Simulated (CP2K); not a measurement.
# GaSiH4F (SMILES [F][GaH][SiH3]) at PBE/DZVP-MOLOPT-SR-GTH (core potential)

Aim: the vertical singlet–triplet gap of GaSiH4F at PBE/DZVP-MOLOPT-SR-GTH (core potential), from 2 runs. 

The results are computed with CP2K 2026.2.

1 further run of the same task is left out (set aside as unsound or not needed).

### Step 1. Starting point

The species is GaSiH4F (7 atoms), meant as a singlet with charge 0. SMILES: `[F][GaH][SiH3]`. The coordinates come from a PBE0-D4/def2-TZVP relaxation.

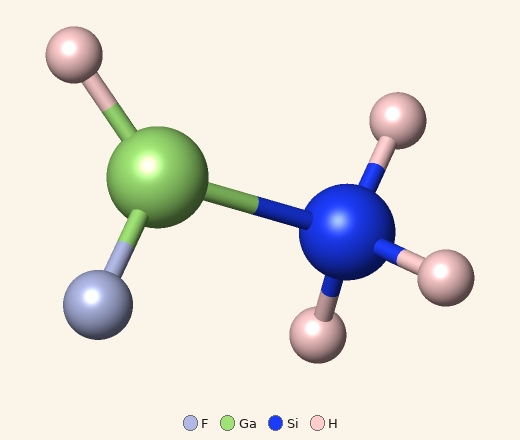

Viewed from a chosen angle; fluorine light blue, gallium green, silicon blue, hydrogen pink.

### Step 2. The energy at PBE/DZVP-MOLOPT-SR-GTH (core potential)

Contents of gas.inp:

```
&global
  project_name gas
  run_type ENERGY
  print_level MEDIUM
&end global

&force_eval
  method QUICKSTEP
  &dft
    basis_set_file_name BASIS_MOLOPT
    potential_file_name GTH_POTENTIALS
    &qs
      method GPW
      eps_default 1.0E-10
    &end qs
    ! plane-wave cutoff in Ry
    &mgrid
      cutoff 400
      rel_cutoff 50
      ngrids 4
    &end mgrid
    &poisson
      periodic NONE
      poisson_solver MULTIPOLE
    &end poisson
    &scf
      scf_guess ATOMIC
      eps_scf 1.0E-06
      max_scf 30
      &ot
        minimizer DIIS
        preconditioner FULL_ALL
      &end ot
      &outer_scf
        eps_scf 1.0E-06
        max_scf 10
      &end outer_scf
    &end scf
    &xc
      &xc_functional PBE
      &end xc_functional
    &end xc
    &print
      &moments
        periodic F
        reference COM
        max_moment 1
      &end moments
      &mo_cubes
        nlumo 5
        nhomo -1
        write_cube F
      &end mo_cubes
      &hirshfeld OFF
      &end hirshfeld
    &end print
  &end dft
  &subsys
    &cell
      abc 9.4 11.1 11.4
      periodic NONE
    &end cell
    &coord
      F      0.231600    -2.152100     1.342200
      Ga     0.019100    -0.400000     1.279300
      Si    -0.029700     0.450800    -0.970800
      H     -0.096900     0.235400     2.704700
      H     -1.196100    -0.125700    -1.691600
      H     -0.144400     1.933400    -0.983000
      H      1.216400     0.058100    -1.680800
    &end coord
    &topology
      &center_coordinates
      &end center_coordinates
    &end topology
    &kind F
      basis_set DZVP-MOLOPT-SR-GTH-q7
      potential GTH-PBE-q7
    &end kind
    &kind Ga
      basis_set DZVP-MOLOPT-SR-GTH-q13
      potential GTH-PBE-q13
    &end kind
    &kind Si
      basis_set DZVP-MOLOPT-SR-GTH-q4
      potential GTH-PBE-q4
    &end kind
    &kind H
      basis_set DZVP-MOLOPT-SR-GTH-q1
      potential GTH-PBE-q1
    &end kind
  &end subsys
&end force_eval
```

The run is started by

```
$ OMP_NUM_THREADS=1 cp2k.psmp -i gas.inp > gas.out 2>&1
```

Standard output:

```text
CP2K| version string:                                       CP2K version 2026.2
[...]
 GLOBAL| Method name                                                        CP2K
[...]
 GLOBAL| Run type                                                         ENERGY
[...]
 DFT| Spin restricted Kohn-Sham (RKS) calculation                            RKS
 DFT| Multiplicity                                                             1
[...]
 DFT| Charge                                                                   0
[...]
 FUNCTIONAL| PBE:
 QS| Method:                                                                 GPW
[...]
 QS| Density cutoff [a.u.]:                                                200.0
[...]
 QS| Relative density cutoff [a.u.]:                                        25.0
[...]
                             - Atoms:                                          7
[...]
                             - Spherical basis functions:                     71
[...]
 Number of electrons:                                                         28
[...]
     1 OT DIIS     0.15E+00    1.3     0.28722876      -101.8400989310 -1.02E+02
[...]
     2 OT DIIS     0.15E+00    1.4     0.00000071      -105.0961215355 -3.33E-10
  *** SCF run converged in     2 steps ***
[...]
  Overlap energy of the core charge distribution:               0.00000013930438
  Self energy of the core charge distribution:               -177.50623896513534
  Core Hamiltonian energy:                                     51.46643518727146
  Hartree energy:                                              38.36042365779231
  Exchange-correlation energy:                                -17.41674155478264
  Total energy:                                              -105.09612153554983
[...]
                     Mulliken Population Analysis
 #  Atom  Element  Kind  Atomic population                           Net charge
       1     F        1          7.383015                             -0.383015
       2     Ga       2         12.653371                              0.346629
       3     Si       3          4.248630                             -0.248630
       4     H        4          0.902874                              0.097126
       5     H        4          0.936372                              0.063628
       6     H        4          0.939592                              0.060408
       7     H        4          0.936147                              0.063853
 # Total charge                             28.000000                 -0.000000
[...]
  Dipole moment [Debye]
    X= -0.2690560E+00 Y=  0.2327029E+01 Z= -0.4491743E+00  Total=      2.3852066
[...]
 HOMO - LUMO gap [eV] :    4.168239
 ENERGY| Total FORCE_EVAL ( QS ) energy [hartree]           -105.096121535549827
[...]
```

Run time: 46 s. Hardware: 1 thread of Arm Neoverse V2, shared host; peak memory 0.93 GiB.

### Step 3. The triplet at the same level

Contents of gas.inp:

```
&GLOBAL
   PROJECT_NAME gas
   RUN_TYPE ENERGY
   PRINT_LEVEL MEDIUM
&END GLOBAL
&FORCE_EVAL
   METHOD Quickstep
   &DFT
      BASIS_SET_FILE_NAME BASIS_MOLOPT
      POTENTIAL_FILE_NAME GTH_POTENTIALS
      CHARGE 0
      MULTIPLICITY 3
      UKS T
      &QS
         METHOD GPW
         EPS_DEFAULT 1.0E-10
      &END QS
      &MGRID
         CUTOFF 400
         REL_CUTOFF 50
         NGRIDS 4
      &END MGRID
      &POISSON
         PERIODIC NONE
         POISSON_SOLVER MULTIPOLE
      &END POISSON
      &SCF
         SCF_GUESS ATOMIC
         EPS_SCF 1.0E-06
         MAX_SCF 40
         &OT ON
            MINIMIZER DIIS
            PRECONDITIONER FULL_SINGLE_INVERSE
         &END OT
         &OUTER_SCF
            EPS_SCF 1.0E-06
            MAX_SCF 5
         &END OUTER_SCF
      &END SCF
      &XC
         &XC_FUNCTIONAL PBE
         &END XC_FUNCTIONAL
      &END XC
      &PRINT
         &MOMENTS
            PERIODIC F
            REFERENCE COM
            MAX_MOMENT 1
         &END MOMENTS
         &MO_CUBES
            NLUMO 1
            NHOMO -1
            WRITE_CUBE F
         &END MO_CUBES
         &HIRSHFELD OFF
         &END HIRSHFELD
      &END PRINT
   &END DFT
   &SUBSYS
      &CELL
         ABC [angstrom] 9.4 11.1 11.4
         PERIODIC NONE
      &END CELL
      &COORD
         F      4.921450     3.507250     6.535650
         Ga     4.708950     5.259350     6.472750
         Si     4.660150     6.110150     4.222650
         H      4.592950     5.894750     7.898150
         H      3.493750     5.533650     3.501850
         H      4.545450     7.592750     4.210450
         H      5.906250     5.717450     3.512650
      &END COORD
      &KIND F
         BASIS_SET DZVP-MOLOPT-SR-GTH-q7
         POTENTIAL GTH-PBE-q7
      &END KIND
      &KIND Ga
         BASIS_SET DZVP-MOLOPT-SR-GTH-q13
         POTENTIAL GTH-PBE-q13
      &END KIND
      &KIND Si
         BASIS_SET DZVP-MOLOPT-SR-GTH-q4
         POTENTIAL GTH-PBE-q4
      &END KIND
      &KIND H
         BASIS_SET DZVP-MOLOPT-SR-GTH-q1
         POTENTIAL GTH-PBE-q1
      &END KIND
   &END SUBSYS
&END FORCE_EVAL
```

The run is started by

```
$ OMP_NUM_THREADS=1 cp2k.psmp gas.inp > gas.out
```

Standard output:

```text
CP2K| version string:                                       CP2K version 2026.2
[...]
 GLOBAL| Method name                                                        CP2K
[...]
 GLOBAL| Run type                                                         ENERGY
[...]
 DFT| Spin unrestricted (spin-polarized) Kohn-Sham calculation               UKS
 DFT| Multiplicity                                                             3
[...]
 DFT| Charge                                                                   0
[...]
 FUNCTIONAL| PBE:
 QS| Method:                                                                 GPW
[...]
 QS| Density cutoff [a.u.]:                                                200.0
[...]
 QS| Relative density cutoff [a.u.]:                                        25.0
[...]
                             - Atoms:                                          7
[...]
                             - Spherical basis functions:                     71
[...]
 Number of electrons:                                                         15
[...]
     1 OT DIIS     0.80E-01    2.2     0.12097401      -101.8523262297 -1.02E+02
[...]
    21 OT DIIS     0.80E-01    2.4     0.00000086      -104.9519053775 -4.31E-10
  *** SCF run converged in    21 steps ***
[...]
  Overlap energy of the core charge distribution:               0.00000013930438
  Self energy of the core charge distribution:               -177.50623896513534
  Core Hamiltonian energy:                                     51.43038162992852
  Hartree energy:                                              38.48086772207288
  Exchange-correlation energy:                                -17.35691590364438
  Total energy:                                              -104.95190537747395
[...]
                     Mulliken Population Analysis
 #  Atom  Element  Kind  Atomic population (alpha,beta) Net charge  Spin moment
       1     F        1         3.732594     3.590704    -0.323298     0.141891
       2     Ga       2         6.975010     5.962769     0.062221     1.012241
       3     Si       3         2.309992     1.776961    -0.086954     0.533031
       4     H        4         0.528670     0.326134     0.145197     0.202536
       5     H        4         0.492599     0.440282     0.067119     0.052318
       6     H        4         0.471012     0.460884     0.068104     0.010128
       7     H        4         0.490122     0.442266     0.067612     0.047856
 # Total charge and spin       15.000000    13.000000    -0.000000     2.000000
[...]
  Dipole moment [Debye]
    X= -0.2846461E+00 Y=  0.2527090E+01 Z= -0.1572864E+01  Total=      2.9901689
[...]
 HOMO - LUMO gap [eV] :    1.874780
 ENERGY| Total FORCE_EVAL ( QS ) energy [hartree]           -104.951905377473949
[...]
```

Wall time 2.5 min (1 thread of Arm Neoverse V2, shared host); peak memory 1.2 GiB.

### Step 4. Outcome

At PBE/DZVP-MOLOPT-SR-GTH (core potential):

```
                                        quantity          value
                           singlet: total energy  -105.09612 Eh
                          singlet: dipole moment         2.39 D
                            singlet: HOMO energy       -6.79 eV
                            singlet: LUMO energy       -2.62 eV
                          singlet: HOMO–LUMO gap        4.17 eV
                           triplet: total energy  -104.95191 Eh
                          triplet: dipole moment         2.99 D
     triplet: HOMO energy (highest over α and β)       -3.13 eV
                                   triplet: ⟨S²⟩          2.003
vertical energy of the triplet above the singlet       3.924 eV
```

At this shape the triplet lies 3.92 eV (90 kcal/mol) above the singlet.
